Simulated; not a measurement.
# How the lattice of TiC takes up heat

TiC in the hexagonal space group P6₃/mmc; a = 3.615 Å and c = 4.287 Å. The phonons behind the curve were computed with PBE by density-functional perturbation theory on 3 × 3 × 4 wavevectors (a plane-wave cutoff of 420 eV and 15 × 15 × 12 k-points), at the computed lattice constants.

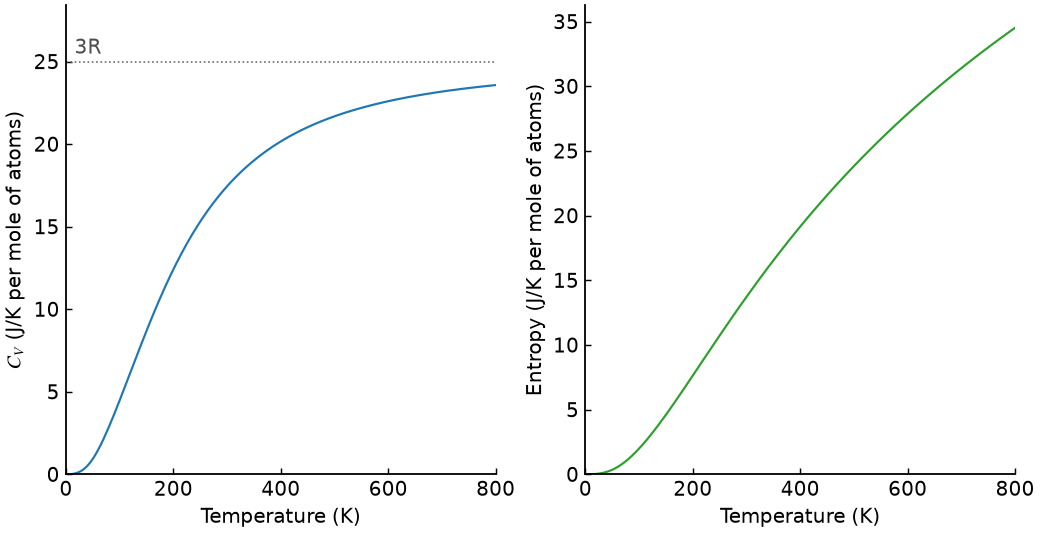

At 300 K the heat capacity is 17.4 J/K per mole of atoms, 70 % of the classical 3R = 24.9. It passes half of the classical value at 201 K. The highest phonon frequency is 696 cm⁻¹, which corresponds to 1002 K: far below that temperature the stiffest modes are hardly excited. The vibrational entropy at 300 K is 13.7 J/K per mole of atoms. The calculation is harmonic and at constant volume, so a measured heat capacity at constant pressure lies somewhat higher at high temperature.

The structure was drawn up for calculations; no measured crystal of this kind stands behind it.

Run time: 16 min on 4 threads of Intel Xeon 6975P-C (Granite Rapids), shared host (DFPT phonons, PBE, TiC, 4 atoms, k-mesh 15×15×12, cutoff 420 eV, q-mesh 3×3×4).
